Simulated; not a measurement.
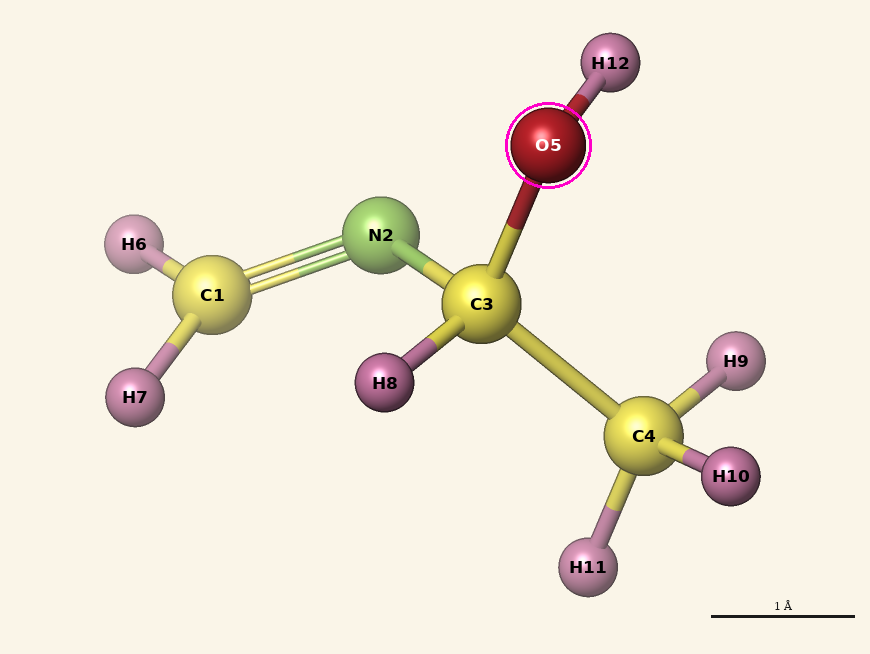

Orthographic view. Atoms fade into the background with distance from the viewer. The geometry was computed by an optimisation with PBE-D4/def2-SVP. No frequency run is at hand to confirm it as a minimum.

**Which atoms are bonded to the circled atom?**

The circled atom is O5; it is bonded to C3, H12.

**Which two atoms are farthest apart in space?**

H6 and H10, 5.25 Å.

**Which atom is farthest from the viewer?**

H6, 1.8 Å behind the mean position.

**Of C4 and H10, which is nearer the viewer?**

H10; the bond to C4 points away from the viewer, so it looks shorter than its 1.11 Å.

Time and hardware: the calculation behind this (12 atoms in its input) took 20 s (wall time) on 4 threads of Arm Neoverse V2. The host was shared with other jobs. The program was a development build.
